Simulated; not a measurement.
# States layer by layer in Mg/Al(111)

The density of states of Mg/Al(111), projected onto the atoms of each layer (PBE, 6 × 6 k-points in the plane). Symbols along the top name the layers, the dashed line is the Fermi level. The brightest or darkest 1 % of values share one colour.

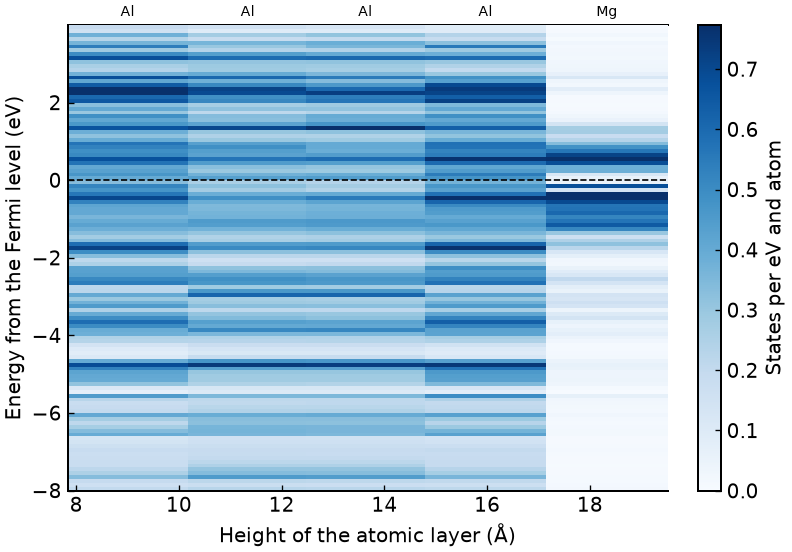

Within 1 eV of the Fermi level several layers, among them the Mg one at 18.3 Å, have the most states, 0.53 per eV and atom, and the Al layers at 11.3 and 13.6 Å the fewest, 0.39. There is one Mg atom to 28.4 Å² of surface. Mg sits on the upper face alone, in fcc hollows; whether it would rather sit elsewhere isn't told here. The lower face is bare.

Unless a measurement is named, the values are calculated.

Cost of the run (relaxation of atoms and DOS, PBE, MgAl16, 17 atoms, k-mesh 6×6×1, cutoff 420 eV): 46 s of wall time on 2 threads of Arm Neoverse V1, shared host.
